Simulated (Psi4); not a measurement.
## Single-point calculation, with input and output: HfH₄

HfH₄, multiplicity 3, SMILES [H][Hf]([H])([H])[H], computed with r2SCAN/def2-QZVPPD, UKS (Psi4 1.11).

The run did not end well. The geometry is that of the parent species in another charge or spin state. The geometry comes from this level: GFN2-xTB.

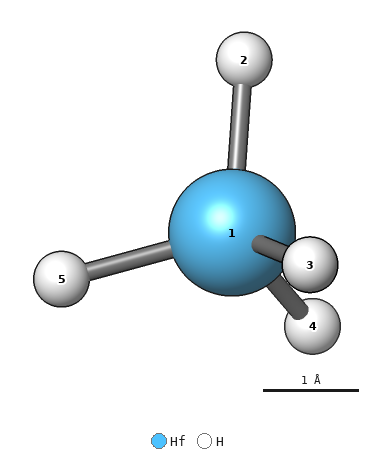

The input geometry (ball-and-stick view, seen at a tilt; atoms are numbered from 1 in the order of the input). Sticks mark near contacts. Bond lengths as drawn: H–Hf 1.86 Å.

## What the run reported

- outcome: stopped at the time limit
- hardware: 1 thread of Intel Xeon @ 2.50GHz (Skylake/Cascade Lake), 189 GiB of memory available, shared host
- wall time: 5.6 min
- peak memory: 1.3 GiB

## Diagnosis

The run was cut off by its time limit, so the output is incomplete.

## The input (input.in)
```
memory 1600 MB

molecule {
  0 3
  Hf     0.000070     0.000180    -0.000140
  H      0.010430    -0.017760     1.863600
  H      1.753220     0.010280    -0.631130
  H     -0.886000     1.525370    -0.601880
  H     -0.877720    -1.518080    -0.630450
  symmetry c1
}

set basis def2-QZVPPD
set reference uks
set puream true
set scf_type df
set dft_radial_points 99
set dft_spherical_points 590
set maxiter 150

result, w = energy('r2scan', return_wfn=True)
print_variables()
```

Launched with:
```bash
psi4 -i input.in -o input.out -n 1
```

## What the program printed
```
Psi4 1.11 release

   => Loading Basis Set <=

    Name: DEF2-QZVPPD
    Role: ORBITAL
    Keyword: BASIS

    !!!  WARNING: ECP capability is in beta. Please check occupations closely.  !!!

         ---------------------------------------------------------
                                   SCF
                              UKS Reference
                        1 Threads,   1525 MiB Core
         ---------------------------------------------------------

  ==> Geometry <==

    Molecular point group: c1
    Full point group: C1

    Geometry (in Angstrom), charge = 0, multiplicity = 3:

       Center              X                  Y                   Z               Mass
    ------------   -----------------  -----------------  -----------------  -----------------
         HF           0.000001917289     0.000004984952    -0.000003834578   179.946557000000
         H            0.010361917289    -0.017935015048     1.863736165422     1.007825032230
         H            1.753151917289     0.010104984952    -0.630993834578     1.007825032230
         H           -0.886068082711     1.525194984952    -0.601743834578     1.007825032230
         H           -0.877788082711    -1.518255015048    -0.630313834578     1.007825032230

  Running in c1 symmetry.

  Rotational constants: A =      1.80640  B =      1.80615  C =      1.80567 [cm^-1]
  Rotational constants: A =  54154.43228  B =  54147.10982  C =  54132.63955 [MHz]
  Nuclear repulsion =   14.673090977386636

  Charge       = 0
  Multiplicity = 3
  Electrons    = 16
  Nalpha       = 9
  Nbeta        = 7

  ==> Algorithm <==

  SCF Algorithm Type is DF.
  DIIS enabled.
  MOM disabled.
  Fractional occupation disabled.
  Guess Type is SAD.
  Energy threshold   = 1.00e-06
  Density threshold  = 1.00e-06
  Integral threshold = 1.00e-12

  ==> Primary Basis <==

  Basis Set: DEF2-QZVPPD
    Blend: DEF2-QZVPPD
    Number of shells: 66
    Number of basis functions: 216
    Number of Cartesian functions: 261
    Spherical Harmonics?: true
    Max angular momentum: 4

  Core potential: DEF2-QZVPPD
    Number of shells: 4
    Number of ECP primitives: 10
    Number of ECP core electrons: 60
    Max angular momentum: 3

  ==> DFT Potential <==

   => LibXC <=

    Version 7.1.2

   => Composite Functional: R2SCAN <=

    r2SCAN Meta-GGA XC Functional  (0.1021/acs.jpclett.0c02405)

    Deriv               =              1
    GGA                 =           TRUE
    Meta                =           TRUE

    Exchange Hybrid     =          FALSE
    MP2 Hybrid          =          FALSE

   => Exchange Functionals <=

    1.0000   XC_MGGA_X_R2SCAN

   => Correlation Functionals <=

    1.0000   XC_MGGA_C_R2SCAN

   => LibXC Density Thresholds  <==

    XC_MGGA_C_R2SCAN:  1.00E-15
    XC_MGGA_X_R2SCAN:  1.00E-11

   => Molecular Quadrature <=

    Radial Scheme          =       TREUTLER
    Pruning Scheme         =           NONE
    Nuclear Scheme         =       TREUTLER

    Blocking Scheme        =         OCTREE
    BS radius alpha        =              1
    Pruning alpha          =              1
    Radial Points          =             99
    Spherical Points       =            590
    Total Points           =         282844
    Total Blocks           =           2118
    Max Points             =            256
    Max Functions          =            216
    Weights Tolerance      =       1.00E-15

   => Loading Basis Set <=

    Name: (DEF2-QZVPPD AUX)
    Role: JKFIT
    Keyword: DF_BASIS_SCF

  ==> Integral Setup <==

  DFHelper Memory: AOs need 0.117 GiB; user supplied 0.117 GiB.
  SCF_SUBTYPE=INCORE selected. In-core MEM_DF algorithm will be used.
  Using in-core AOs.

  ==> MemDFJK: Density-Fitted J/K Matrices <==

    J tasked:                   Yes
    K tasked:                    No
    wK tasked:                   No
    Memory [MiB]:               119
    Algorithm:                 Core
    Schwarz Cutoff:           1E-12
    Mask sparsity (%):       1.8861
    Fitting Condition:        1E-10

   => Auxiliary Basis Set <=

  Basis Set: (DEF2-QZVPPD AUX)
    Blend: DEF2-UNIVERSAL-JKFIT
    Number of shells: 69
    Number of basis functions: 299
    Number of Cartesian functions: 421
    Spherical Harmonics?: true
    Max angular momentum: 6

  Cached 25.0% of DFT collocation blocks in 0.859 [GiB].

  Minimum eigenvalue in the overlap matrix is 2.4265063144E-05.
  Reciprocal condition number of the overlap matrix is 3.2226567635E-06.
    Using symmetric orthogonalization.

  ==> Pre-Iterations <==

  SCF Guess: Superposition of Atomic Densities via on-the-fly atomic UHF (no occupation information).

   -------------------------
    Irrep   Nso     Nmo
   -------------------------
     A        216     216
   -------------------------
    Total     216     216
   -------------------------

  ==> Iterations <==

                           Total Energy        Delta E     RMS |[F,P]|

   @DF-UKS iter SAD:   -49.46350964760362   -4.94635e+01   0.00000e+00
   @DF-UKS iter   1:   -50.11604834978328   -6.52539e-01   1.43052e-03 DIIS/ADIIS
   @DF-UKS iter   2:   -49.99854306155740    1.17505e-01   2.13169e-03 DIIS/ADIIS
   @DF-UKS iter   3:   -50.15619946803510   -1.57656e-01   9.36968e-04 DIIS/ADIIS
   @DF-UKS iter   4:   -50.15865284182266   -2.45337e-03   9.22272e-04 DIIS/ADIIS
   @DF-UKS iter   5:   -50.13809496945771    2.05579e-02   1.05479e-03 DIIS/ADIIS
   @DF-UKS iter   6:   -50.15921415071973   -2.11192e-02   8.46367e-04 DIIS/ADIIS
   @DF-UKS iter   7:   -50.18281388517295   -2.35997e-02   5.18728e-04 DIIS/ADIIS
   @DF-UKS iter   8:   -50.17520931210468    7.60457e-03   6.34896e-04 DIIS/ADIIS
   @DF-UKS iter   9:   -50.19822039447914   -2.30111e-02   2.41909e-04 DIIS/ADIIS
   @DF-UKS iter  10:   -50.19022446687421    7.99593e-03   4.43158e-04 DIIS/ADIIS
   @DF-UKS iter  11:   -50.19516904923699   -4.94458e-03   3.36091e-04 DIIS/ADIIS
   @DF-UKS iter  12:   -50.18997303120109    5.19602e-03   4.46315e-04 DIIS/ADIIS
   @DF-UKS iter  13:   -50.19098842933283   -1.01540e-03   4.27151e-04 DIIS/ADIIS
```
